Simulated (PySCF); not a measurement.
# Ways to converge the SCF of AsS⁻ (triplet)

Aim: find out which solver settings change the answer for AsS⁻ (triplet).

Program: PySCF 2.14.0. Level of theory: method and basis as typed in the scripts. These are calculated values, not measurements.

1 further run of the same task is left out (it didn't finish).

**1. Where the work starts**

AsS⁻ (triplet): 2 atoms, charge -1, spin multiplicity 3.

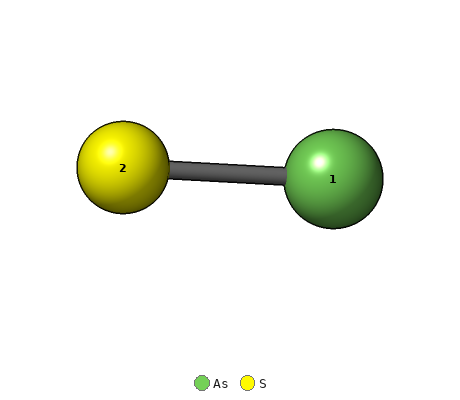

The starting geometry (arsenic green, sulfur yellow); atoms are numbered from 1 in the order of the file.

**2. The run that the others are compared with**

The input, input.py:

```python
from pyscf import gto, scf, mp

mol = gto.M(
    atom='As 0 0 0; S 0 0 2.26',
    basis='6-31g',
    charge=-1,
    spin=2,
    symmetry=True,
    verbose=4,
)
mf = scf.UHF(mol)
mf = mf.density_fit(auxbasis='def2-universal-jkfit')
mf.kernel()
mp.MP2(mf, frozen=14).kernel()
mf.dip_moment()
print('orbital energies (hartree):', [e[max(0, n-3):n+3].round(4) for e, n in zip(mf.mo_energy, mol.nelec)])
```

Run with:

```console
$ OMP_NUM_THREADS=1 python input.py
```

The log of this run is left out.

In short: E(SCF) = -2631.389410 Eh, 13 cycles, E(MP2) − E(SCF) = -0.22672 Eh, ⟨S²⟩ = 2.021.

The bond length is a typed value, not an optimised one. The dipole of an ion depends on the origin. The triplet is typed in the script; nothing here shows that it is the ground state.

**3. Point-group symmetry off**

Edit 1 changes point-group symmetry: on → off.

Changes to input.py since step 2:

```diff
@@ -7,3 +7,2 @@
     spin=2,
-    symmetry=True,
     verbose=4,
```

Run with:

```console
$ OMP_NUM_THREADS=1 python input.py
```

The program printed:

```text
PySCF version 2.14.0

[INPUT] verbose = 4
[INPUT] num. atoms = 2
[INPUT] num. electrons = 50
[INPUT] charge = -1
[INPUT] spin (= nelec alpha-beta = 2S) = 2
[INPUT] symmetry False subgroup None
[INPUT] Mole.unit = angstrom
[INPUT] Symbol           X                Y                Z      unit          X                Y                Z       unit  Magmom
[INPUT]  1 As     0.000000000000   0.000000000000   0.000000000000 AA    0.000000000000   0.000000000000   0.000000000000 Bohr   0.0
[INPUT]  2 S      0.000000000000   0.000000000000   2.260000000000 AA    0.000000000000   0.000000000000   4.270781041517 Bohr   0.0

nuclear repulsion = 123.630782020248
number of shells = 18
number of NR pGTOs = 136
number of NR cGTOs = 40
basis = 6-31g
ecp = {}

******** <class 'pyscf.df.df_jk.DFUHF'> ********
method = DFUHF
initial guess = minao
damping factor = 0
level_shift factor = 0
DIIS = <class 'pyscf.scf.diis.CDIIS'>
diis_start_cycle = 1
diis_space = 8
diis_damp = 0
SCF conv_tol = 1e-09
SCF conv_tol_grad = None
SCF max_cycles = 50
direct_scf = False
number electrons alpha = 26  beta = 24
Set gradient conv threshold to 3.16228e-05
******** <class 'pyscf.df.df.DF'> ********
auxbasis = def2-universal-jkfit
init E= -2630.30434996687
[... the frontier-level lines of each cycle are left out ...]

cycle= 1 E= -2631.3566993522  delta_E= -1.05  |g|= 0.197  |ddm|=  1.3
cycle= 2 E= -2631.37654017529  delta_E= -0.0198  |g|= 0.115  |ddm|= 0.505
cycle= 3 E= -2631.38742391909  delta_E= -0.0109  |g|= 0.0266  |ddm|= 0.201
cycle= 4 E= -2631.3883736284  delta_E= -0.00095  |g|= 0.0133  |ddm|= 0.0581
cycle= 5 E= -2631.38892168453  delta_E= -0.000548  |g|= 0.00719  |ddm|= 0.0484
cycle= 6 E= -2631.38922802102  delta_E= -0.000306  |g|= 0.0043  |ddm|= 0.0428
cycle= 7 E= -2631.3893593305  delta_E= -0.000131  |g|= 0.00233  |ddm|= 0.0339
cycle= 8 E= -2631.38940203028  delta_E= -4.27e-05  |g|= 0.000966  |ddm|= 0.0258
cycle= 9 E= -2631.38940783884  delta_E= -5.81e-06  |g|= 0.000556  |ddm|= 0.00903
cycle= 10 E= -2631.38941013944  delta_E= -2.3e-06  |g|= 0.000164  |ddm|= 0.00671
cycle= 11 E= -2631.38941032905  delta_E= -1.9e-07  |g|= 3.48e-05  |ddm|= 0.00229
cycle= 12 E= -2631.38941033298  delta_E= -3.93e-09  |g|= 1.48e-05  |ddm|= 0.000275
cycle= 13 E= -2631.38941033342  delta_E= -4.46e-10  |g|= 5.91e-06  |ddm|= 9.41e-05
Extra cycle  E= -2631.38941033347  delta_E= -4.64e-11  |g|= 3.12e-06  |ddm|= 1.68e-05
converged SCF energy = -2631.38941033347  <S^2> = 2.0208619  2S+1 = 3.0138758

******** <class 'pyscf.mp.dfump2.DFUMP2'> ********
nocc = (np.int64(12), np.int64(10)), nmo = (26, 26)
frozen orbitals 14
E(DFUMP2) = -2631.6161266328  E_corr = -0.226716299325058
E(SCS-DFUMP2) = -2631.59741568313  E_corr = -0.208005349657753
E_corr(same-spin) = -0.0739087033065189
E_corr(oppo-spin) = -0.152807596018539

WARN: System has nonzero charge -1; the dipole moment is origin-dependent.
Location of origin: [0. 0. 0.]

Dipole moment(X, Y, Z, Debye): -0.00000, -0.00000, -7.95761
orbital energies (hartree): [array([-0.177 , -0.0931, -0.0931,  0.2893,  0.4791,  0.5487]), array([-0.1573, -0.1148, -0.1148,  0.2323,  0.2323,  0.3173])]
```

Run time: 2.1 s. Hardware: 1 thread of Arm Neoverse N1, shared host; peak memory 0.13 GiB.

This run: E(SCF) = -2631.389410 Eh (no change), 13 cycles, E(MP2) − E(SCF) = -0.22672 Eh, ⟨S²⟩ = 2.021.

**4. Damping 0.95**

Edit 2 changes damping: none → 0.95.

Changes to input.py since step 2:

```diff
@@ -12,2 +12,4 @@
 mf = mf.density_fit(auxbasis='def2-universal-jkfit')
+mf.damp = 0.95
+mf.diis_start_cycle = 8
 mf.kernel()
```

Run with:

```console
$ OMP_NUM_THREADS=1 python input.py
```

The program printed:

```text
[lines on the frontier levels of each cycle are left out]
[... 7 set-up lines left out, the same as in an earlier log ...]
[INPUT] symmetry True subgroup None
[... 6 set-up lines left out, the same as in an earlier log ...]
point group symmetry = Coov
symmetry origin: [0.         0.         1.39454075]
symmetry axis x: [1. 0. 0.]
symmetry axis y: [0. 1. 0.]
symmetry axis z: [0. 0. 1.]
num. orbitals of irrep A1 = 18
num. orbitals of irrep E1x = 9
num. orbitals of irrep E1y = 9
num. orbitals of irrep E2x = 2
num. orbitals of irrep E2y = 2
[... 6 set-up lines left out, the same as in an earlier log ...]
******** <class 'pyscf.df.df_jk.DFSymAdaptedUHF'> ********
method = DFSymAdaptedUHF
[... 1 set-up line left out, the same as in an earlier log ...]
damping factor = 0.95
[... 2 set-up lines left out, the same as in an earlier log ...]
diis_start_cycle = 8
[... 7 set-up lines left out, the same as in an earlier log ...]
Freeze 0 electrons in irreps []
    50 free electrons in irreps A1 E1x E1y E2x E2y
[... 3 set-up lines left out, the same as in an earlier log ...]
init E= -2630.30434996687

cycle= 1 E= -2631.3566993522  delta_E= -1.05  |g|= 0.197  |ddm|=  1.3
cycle= 2 E= -2631.36136826418  delta_E= -0.00467  |g|= 0.181  |ddm|= 0.0291
cycle= 3 E= -2631.36518542764  delta_E= -0.00382  |g|= 0.167  |ddm|= 0.0263
cycle= 4 E= -2631.36832530717  delta_E= -0.00314  |g|= 0.154  |ddm|= 0.0239
cycle= 5 E= -2631.37092459284  delta_E= -0.0026  |g|= 0.142  |ddm|= 0.0218
cycle= 6 E= -2631.37309045567  delta_E= -0.00217  |g|= 0.132  |ddm|= 0.02
cycle= 7 E= -2631.37490709273  delta_E= -0.00182  |g|= 0.122  |ddm|= 0.0184
cycle= 8 E= -2631.38437500956  delta_E= -0.00947  |g|= 0.0633  |ddm|= 0.315
cycle= 9 E= -2631.38708890805  delta_E= -0.00271  |g|= 0.0409  |ddm|= 0.161
cycle= 10 E= -2631.38854553277  delta_E= -0.00146  |g|= 0.011  |ddm|= 0.0703
cycle= 11 E= -2631.38891293831  delta_E= -0.000367  |g|= 0.00782  |ddm|= 0.0324
cycle= 12 E= -2631.38923071791  delta_E= -0.000318  |g|= 0.00421  |ddm|= 0.0447
cycle= 13 E= -2631.3893751837  delta_E= -0.000144  |g|= 0.00201  |ddm|= 0.0402
cycle= 14 E= -2631.38940466179  delta_E= -2.95e-05  |g|= 0.00084  |ddm|= 0.0228
cycle= 15 E= -2631.38940832144  delta_E= -3.66e-06  |g|= 0.000492  |ddm|= 0.00622
cycle= 16 E= -2631.38941014025  delta_E= -1.82e-06  |g|= 0.000174  |ddm|= 0.00586
cycle= 17 E= -2631.3894103274  delta_E= -1.87e-07  |g|= 3.75e-05  |ddm|= 0.00214
cycle= 18 E= -2631.38941033329  delta_E= -5.88e-09  |g|= 8.94e-06  |ddm|= 0.000386
cycle= 19 E= -2631.38941033348  delta_E= -1.97e-10  |g|= 3.11e-06  |ddm|= 5.41e-05
Extra cycle  E= -2631.38941033349  delta_E= -9.09e-12  |g|= 1.51e-06  |ddm|= 9.06e-06
converged SCF energy = -2631.38941033349  <S^2> = 2.0208624  2S+1 = 3.0138762

******** <class 'pyscf.mp.dfump2.DFUMP2'> ********
nocc = (np.int64(12), np.int64(10)), nmo = (26, 26)
frozen orbitals 14
E(DFUMP2) = -2631.61612601899  E_corr = -0.226715685494894
E(SCS-DFUMP2) = -2631.59741519461  E_corr = -0.208004861121255
E_corr(same-spin) = -0.0739084170837894
E_corr(oppo-spin) = -0.152807268411105

WARN: System has nonzero charge -1; the dipole moment is origin-dependent.
Location of origin: [0. 0. 0.]

Dipole moment(X, Y, Z, Debye):  0.00000,  0.00000, -7.95766
orbital energies (hartree): [array([-0.177 , -0.0931, -0.0931,  0.2893,  0.4791,  0.5487]), array([-0.1573, -0.1149, -0.1149,  0.2323,  0.2323,  0.3173])]
```

It took 2.3 s on 1 thread of Arm Neoverse N1, shared host.

This run: E(SCF) = -2631.389410 Eh (no change), 19 cycles, E(MP2) − E(SCF) = -0.22672 Eh, ⟨S²⟩ = 2.021.

The script also starts DIIS later, which adds to the count of cycles.

**5. DIIS space 4**

Edit 3 changes DIIS space: default → 4.

Changes to input.py since step 2:

```diff
@@ -12,2 +12,3 @@
 mf = mf.density_fit(auxbasis='def2-universal-jkfit')
+mf.diis_space = 4
 mf.kernel()
```

Run with:

```console
$ OMP_NUM_THREADS=1 python input.py
```

The program printed:

```text
[lines on the frontier levels of each cycle are left out]
[... 37 set-up lines left out, the same as in an earlier log ...]
diis_space = 4
[... 11 set-up lines left out, the same as in an earlier log ...]
init E= -2630.30434996687

cycle= 1 E= -2631.3566993522  delta_E= -1.05  |g|= 0.197  |ddm|=  1.3
cycle= 2 E= -2631.37654017529  delta_E= -0.0198  |g|= 0.115  |ddm|= 0.505
cycle= 3 E= -2631.38742391909  delta_E= -0.0109  |g|= 0.0266  |ddm|= 0.201
cycle= 4 E= -2631.3883736284  delta_E= -0.00095  |g|= 0.0133  |ddm|= 0.0581
cycle= 5 E= -2631.38892168453  delta_E= -0.000548  |g|= 0.00719  |ddm|= 0.0484
cycle= 6 E= -2631.38919967341  delta_E= -0.000278  |g|= 0.00461  |ddm|= 0.0377
cycle= 7 E= -2631.38935885399  delta_E= -0.000159  |g|= 0.00239  |ddm|= 0.0395
cycle= 8 E= -2631.38939169477  delta_E= -3.28e-05  |g|= 0.00158  |ddm|= 0.0161
cycle= 9 E= -2631.38940547353  delta_E= -1.38e-05  |g|= 0.000803  |ddm|= 0.0149
cycle= 10 E= -2631.38940834015  delta_E= -2.87e-06  |g|= 0.000497  |ddm|= 0.005
cycle= 11 E= -2631.38940984855  delta_E= -1.51e-06  |g|= 0.00026  |ddm|= 0.00431
cycle= 12 E= -2631.3894102637  delta_E= -4.15e-07  |g|= 0.000117  |ddm|= 0.00269
cycle= 13 E= -2631.38941031729  delta_E= -5.36e-08  |g|= 5.09e-05  |ddm|= 0.00103
cycle= 14 E= -2631.38941032665  delta_E= -9.36e-09  |g|= 2.97e-05  |ddm|= 0.000262
cycle= 15 E= -2631.38941032967  delta_E= -3.03e-09  |g|= 2.21e-05  |ddm|= 0.000137
cycle= 16 E= -2631.38941033271  delta_E= -3.03e-09  |g|= 1.06e-05  |ddm|= 0.000169
cycle= 17 E= -2631.38941033342  delta_E= -7.11e-10  |g|= 4.61e-06  |ddm|= 9.74e-05
Extra cycle  E= -2631.38941033345  delta_E= -3.73e-11  |g|= 3.02e-06  |ddm|= 1.07e-05
converged SCF energy = -2631.38941033345  <S^2> = 2.0208623  2S+1 = 3.0138761

******** <class 'pyscf.mp.dfump2.DFUMP2'> ********
nocc = (np.int64(12), np.int64(10)), nmo = (26, 26)
frozen orbitals 14
E(DFUMP2) = -2631.61612661988  E_corr = -0.226716286426643
E(SCS-DFUMP2) = -2631.597415652  E_corr = -0.20800531854496
E_corr(same-spin) = -0.0739087213465525
E_corr(oppo-spin) = -0.152807565080091

WARN: System has nonzero charge -1; the dipole moment is origin-dependent.
Location of origin: [0. 0. 0.]

Dipole moment(X, Y, Z, Debye):  0.00000,  0.00000, -7.95762
orbital energies (hartree): [array([-0.177 , -0.0931, -0.0931,  0.2893,  0.4791,  0.5487]), array([-0.1573, -0.1148, -0.1148,  0.2323,  0.2323,  0.3173])]
```

Run time: 2.3 s. Hardware: 1 thread of Arm Neoverse N1, shared host.

This run: E(SCF) = -2631.389410 Eh (no change), 17 cycles, E(MP2) − E(SCF) = -0.22672 Eh, ⟨S²⟩ = 2.021.

**6. DIIS space off**

Edit 4 changes DIIS space: default → off.

Changes to input.py since step 2:

```diff
@@ -12,2 +12,3 @@
 mf = mf.density_fit(auxbasis='def2-universal-jkfit')
+mf.diis = False
 mf.kernel()
```

Run with:

```console
$ OMP_NUM_THREADS=1 python input.py
```

The program printed:

```text
[lines on the frontier levels of each cycle are left out]
[... 35 set-up lines left out, the same as in an earlier log ...]
DIIS disabled
[... 10 set-up lines left out, the same as in an earlier log ...]
init E= -2630.30434996687

cycle= 1 E= -2631.3566993522  delta_E= -1.05  |g|= 0.197  |ddm|=  1.3
cycle= 2 E= -2631.37654017529  delta_E= -0.0198  |g|= 0.115  |ddm|= 0.505
cycle= 3 E= -2631.38357598898  delta_E= -0.00704  |g|= 0.0769  |ddm|= 0.303
cycle= 4 E= -2631.38656156044  delta_E= -0.00299  |g|= 0.0519  |ddm|= 0.21
cycle= 5 E= -2631.38801275241  delta_E= -0.00145  |g|= 0.038  |ddm|= 0.133
cycle= 6 E= -2631.38869739139  delta_E= -0.000685  |g|= 0.0253  |ddm|= 0.0972
cycle= 7 E= -2631.38903445591  delta_E= -0.000337  |g|= 0.0182  |ddm|= 0.0578
cycle= 8 E= -2631.38920280281  delta_E= -0.000168  |g|= 0.0118  |ddm|= 0.044
cycle= 9 E= -2631.38929020304  delta_E= -8.74e-05  |g|= 0.00844  |ddm|= 0.0251
cycle= 10 E= -2631.38933765388  delta_E= -4.75e-05  |g|= 0.00541  |ddm|= 0.0203
[... 18 lines of further cycles left out ...]
cycle= 29 E= -2631.3894102796  delta_E= -2.35e-08  |g|= 7.1e-05  |ddm|= 0.000276
cycle= 30 E= -2631.38941029594  delta_E= -1.63e-08  |g|= 5.92e-05  |ddm|= 0.000231
cycle= 31 E= -2631.38941030733  delta_E= -1.14e-08  |g|= 4.95e-05  |ddm|= 0.000193
cycle= 32 E= -2631.38941031526  delta_E= -7.93e-09  |g|= 4.13e-05  |ddm|= 0.000162
cycle= 33 E= -2631.38941032079  delta_E= -5.53e-09  |g|= 3.45e-05  |ddm|= 0.000135
cycle= 34 E= -2631.38941032464  delta_E= -3.85e-09  |g|= 2.88e-05  |ddm|= 0.000113
cycle= 35 E= -2631.38941032733  delta_E= -2.68e-09  |g|= 2.41e-05  |ddm|= 9.41e-05
cycle= 36 E= -2631.3894103292  delta_E= -1.87e-09  |g|= 2.01e-05  |ddm|= 7.86e-05
cycle= 37 E= -2631.3894103305  delta_E= -1.3e-09  |g|= 1.68e-05  |ddm|= 6.56e-05
cycle= 38 E= -2631.38941033141  delta_E= -9.09e-10  |g|= 1.4e-05  |ddm|= 5.48e-05
Extra cycle  E= -2631.38941033204  delta_E= -6.34e-10  |g|= 1.17e-05  |ddm|= 4.58e-05
converged SCF energy = -2631.38941033204  <S^2> = 2.0208379  2S+1 = 3.0138599

******** <class 'pyscf.mp.dfump2.DFUMP2'> ********
nocc = (np.int64(12), np.int64(10)), nmo = (26, 26)
frozen orbitals 14
E(DFUMP2) = -2631.61612974741  E_corr = -0.22671941536718
E(SCS-DFUMP2) = -2631.597418258  E_corr = -0.208007925962112
E_corr(same-spin) = -0.0739100451675043
E_corr(oppo-spin) = -0.152809370199676

WARN: System has nonzero charge -1; the dipole moment is origin-dependent.
Location of origin: [0. 0. 0.]

Dipole moment(X, Y, Z, Debye):  0.00000,  0.00000, -7.95757
orbital energies (hartree): [array([-0.1771, -0.0932, -0.0932,  0.2893,  0.4791,  0.5487]), array([-0.1573, -0.1148, -0.1148,  0.2322,  0.2322,  0.3173])]
```

Wall time 2.9 s (1 thread of Arm Neoverse N1, shared host).

Result: E(SCF) = -2631.389410 Eh (no change), 38 cycles, E(MP2) − E(SCF) = -0.22672 Eh, ⟨S²⟩ = 2.021.

**7. Level shift 0.3 hartree**

Edit 5 changes level shift: none → 0.3 hartree.

Changes to input.py since step 2:

```diff
@@ -12,2 +12,3 @@
 mf = mf.density_fit(auxbasis='def2-universal-jkfit')
+mf.level_shift = 0.3
 mf.kernel()
```

Run with:

```console
$ OMP_NUM_THREADS=1 python input.py
```

The program printed:

```text
[lines on the frontier levels of each cycle are left out]
[... 34 set-up lines left out, the same as in an earlier log ...]
level_shift factor = 0.3
[... 14 set-up lines left out, the same as in an earlier log ...]
init E= -2630.30434996687

cycle= 1 E= -2631.35430478248  delta_E= -1.05  |g|=  0.2  |ddm|= 1.27
cycle= 2 E= -2631.38404728774  delta_E= -0.0297  |g|= 0.0542  |ddm|= 0.385
cycle= 3 E= -2631.38676612098  delta_E= -0.00272  |g|= 0.0243  |ddm|=  0.1
cycle= 4 E= -2631.38794584258  delta_E= -0.00118  |g|= 0.0144  |ddm|= 0.0698
cycle= 5 E= -2631.38847052427  delta_E= -0.000525  |g|= 0.00988  |ddm|= 0.0398
cycle= 6 E= -2631.38881681388  delta_E= -0.000346  |g|= 0.00715  |ddm|= 0.0309
cycle= 7 E= -2631.38910694448  delta_E= -0.00029  |g|= 0.00509  |ddm|= 0.0335
cycle= 8 E= -2631.38929965564  delta_E= -0.000193  |g|= 0.00342  |ddm|= 0.035
cycle= 9 E= -2631.38936828496  delta_E= -6.86e-05  |g|= 0.00231  |ddm|= 0.021
cycle= 10 E= -2631.38939795964  delta_E= -2.97e-05  |g|= 0.00155  |ddm|= 0.0163
cycle= 11 E= -2631.38940725914  delta_E= -9.3e-06  |g|= 0.00082  |ddm|= 0.00964
cycle= 12 E= -2631.38940963814  delta_E= -2.38e-06  |g|= 0.000456  |ddm|= 0.00533
cycle= 13 E= -2631.38941014229  delta_E= -5.04e-07  |g|= 0.000236  |ddm|= 0.00247
cycle= 14 E= -2631.38941025005  delta_E= -1.08e-07  |g|= 0.000135  |ddm|= 0.000976
cycle= 15 E= -2631.38941029414  delta_E= -4.41e-08  |g|= 8.14e-05  |ddm|= 0.000399
cycle= 16 E= -2631.38941031859  delta_E= -2.44e-08  |g|= 4.64e-05  |ddm|= 0.000334
cycle= 17 E= -2631.38941032901  delta_E= -1.04e-08  |g|= 2.63e-05  |ddm|= 0.00029
cycle= 18 E= -2631.38941033221  delta_E= -3.2e-09  |g|= 1.47e-05  |ddm|= 0.00018
cycle= 19 E= -2631.38941033324  delta_E= -1.03e-09  |g|= 7.29e-06  |ddm|= 0.000125
cycle= 20 E= -2631.38941033345  delta_E= -2.02e-10  |g|= 3.55e-06  |ddm|= 5.86e-05
Extra cycle  E= -2631.38941033348  delta_E= -3e-11  |g|= 2.07e-06  |ddm|= 1.73e-05
converged SCF energy = -2631.38941033348  <S^2> = 2.0208657  2S+1 = 3.0138784

******** <class 'pyscf.mp.dfump2.DFUMP2'> ********
nocc = (np.int64(12), np.int64(10)), nmo = (26, 26)
frozen orbitals 14
E(DFUMP2) = -2631.61612608122  E_corr = -0.226715747738786
E(SCS-DFUMP2) = -2631.59741521859  E_corr = -0.208004885109908
E_corr(same-spin) = -0.0739084755884255
E_corr(oppo-spin) = -0.15280727215036

WARN: System has nonzero charge -1; the dipole moment is origin-dependent.
Location of origin: [0. 0. 0.]

Dipole moment(X, Y, Z, Debye):  0.00000,  0.00000, -7.95764
orbital energies (hartree): [array([-0.177 , -0.0931, -0.0931,  0.2893,  0.4791,  0.5487]), array([-0.1573, -0.1149, -0.1149,  0.2323,  0.2323,  0.3173])]
```

It took 2.5 s on 1 thread of Arm Neoverse N1, shared host.

Outcome: E(SCF) = -2631.389410 Eh (no change), 20 cycles, E(MP2) − E(SCF) = -0.22672 Eh, ⟨S²⟩ = 2.021.

**8. Second-order solver on**

Edit 6 changes second-order solver: off → on.

Changes to input.py since step 2:

```diff
@@ -12,2 +12,3 @@
 mf = mf.density_fit(auxbasis='def2-universal-jkfit')
+mf = mf.newton()
 mf.kernel()
```

Run with:

```console
$ OMP_NUM_THREADS=1 python input.py
```

The program printed:

```text
[lines on the frontier levels of each cycle are left out]
[... 32 set-up lines left out, the same as in an earlier log ...]
******** <class 'pyscf.soscf.newton_ah.SecondOrderDFSymAdaptedUHF'> ********
method = SecondOrderDFSymAdaptedUHF
[... 12 set-up lines left out, the same as in an earlier log ...]
******** <class 'pyscf.df.df_jk.DFSymAdaptedUHF'> Newton solver flags ********
SCF tol = 1e-09
conv_tol_grad = None
max. SCF cycles = 50
[... 1 set-up line left out, the same as in an earlier log ...]
max_cycle_inner = 12
max_stepsize = 0.05
ah_start_tol = 1e+09
ah_level_shift = 0
ah_conv_tol = 1e-12
ah_lindep = 1e-14
ah_start_cycle = 1
ah_max_cycle = 40
ah_grad_trust_region = 2.5
kf_interval = 4
kf_trust_region = 5
canonicalization = True
Set conv_tol_grad to 3.16228e-05
[... 2 set-up lines left out, the same as in an earlier log ...]
[... 1 set-up line left out, the same as in an earlier log ...]
[... 1 set-up line left out, the same as in an earlier log ...]
[... 1 set-up line left out, the same as in an earlier log ...]
[... 1 set-up line left out, the same as in an earlier log ...]
[... 1 set-up line left out, the same as in an earlier log ...]
[... 1 set-up line left out, the same as in an earlier log ...]
Initial guess E= -2631.3566993522  |g|= 0.197294
macro= 0  E= -2631.3894094615  delta_E= -0.0327101  |g|= 0.00681551  4 KF 14 JK
macro= 1  E= -2631.38941033348  delta_E= -8.71977e-07  |g|= 0.000105011  2 KF 10 JK
macro= 2  E= -2631.38941033348  delta_E= -1.81899e-12  |g|= 7.41812e-06  1 KF 2 JK
Canonicalize SCF orbitals
macro X = 3  E=-2631.38941033348  |g|= 7.41812e-06  total 8 KF 30 JK
converged SCF energy = -2631.38941033348  <S^2> = 2.0208639  2S+1 = 3.0138772

******** <class 'pyscf.mp.dfump2.DFUMP2'> ********
nocc = (np.int64(12), np.int64(10)), nmo = (26, 26)
frozen orbitals 14
E(DFUMP2) = -2631.61612549651  E_corr = -0.22671516303074
E(SCS-DFUMP2) = -2631.59741477169  E_corr = -0.208004438216803
E_corr(same-spin) = -0.07390818163856
E_corr(oppo-spin) = -0.15280698139218

WARN: System has nonzero charge -1; the dipole moment is origin-dependent.
Location of origin: [0. 0. 0.]

Dipole moment(X, Y, Z, Debye):  0.00000,  0.00000, -7.95766
orbital energies (hartree): [array([-0.177 , -0.0931, -0.0931,  0.2893,  0.4791,  0.5487]), array([-0.1573, -0.1149, -0.1149,  0.2323,  0.2323,  0.3173])]
```

Wall time 2.8 s (1 thread of Arm Neoverse N1, shared host).

This run: E(SCF) = -2631.389410 Eh (no change), 3 macro-iterations, E(MP2) − E(SCF) = -0.22672 Eh, ⟨S²⟩ = 2.021.

**9. Side by side**

```tsv
run	E(SCF) (hartree)	from base (eV)	cycles	gap, α spin (eV)	after the SCF
base	-2631.389410	0	13	10.41	MP2 correlation -6.169 eV, core frozen
point-group symmetry off	-2631.389410	0.0000	13	10.41	MP2 correlation -6.169 eV, core frozen
damping 0.95	-2631.389410	0.0000	19	10.41	MP2 correlation -6.169 eV, core frozen
DIIS space 4	-2631.389410	0.0000	17	10.41	MP2 correlation -6.169 eV, core frozen
DIIS space off	-2631.389410	0.0000	38	10.41	MP2 correlation -6.169 eV, core frozen
level shift 0.3 hartree	-2631.389410	0.0000	20	10.41	MP2 correlation -6.169 eV, core frozen
second-order solver on	-2631.389410	0.0000	3 macro	10.41	MP2 correlation -6.169 eV, core frozen
```

Wall time on 1 thread of Arm Neoverse N1, shared host, start-up included: base 2.1 s; point-group symmetry off 2.1 s; damping 0.95 2.3 s; DIIS space 4 2.3 s; DIIS space off 2.9 s; level shift 0.3 hartree 2.5 s; second-order solver on 2.8 s.

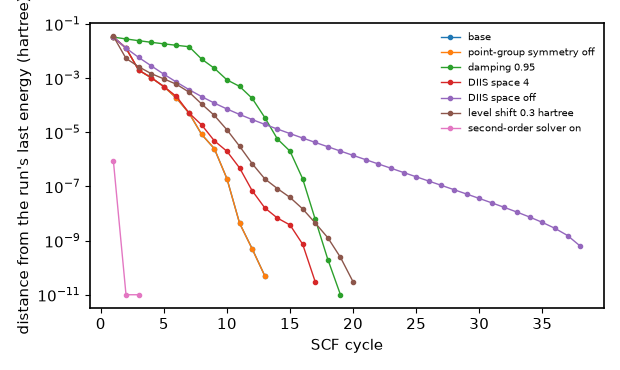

Convergence of the SCF energy, run by run.

**Reading.** The SCF energy stays the same, to the digits that matter, with point-group symmetry off or damping 0.95 or DIIS space 4 or DIIS space off or level shift 0.3 hartree or second-order solver on. The base needs 13 cycles and the run with DIIS space off needs 38.
